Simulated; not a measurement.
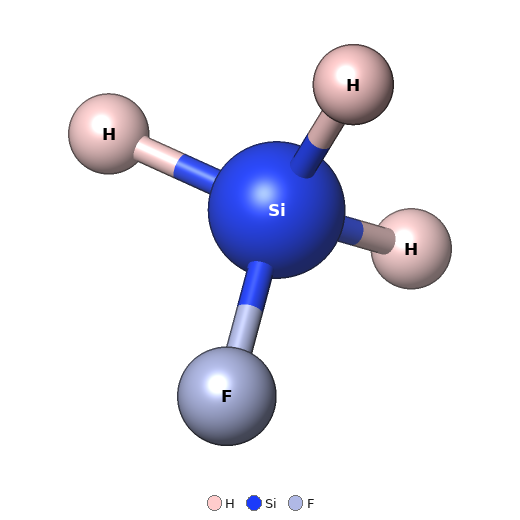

The computed structure is the end point of a PBE0-D4/def2-TZVP optimisation. Method: RHF-CCSD(T), frozen core/def2-TZVPP.

Computed properties:

The species is FH3Si.
- T1 diagnostic: 0.011

Run time: the CCSD(T)/def2-TZVPP run behind this (5 atoms in its input) took 0.8 s (wall time) on 4 threads of Intel Xeon 6975P-C. The host was shared, and the program was a development build.
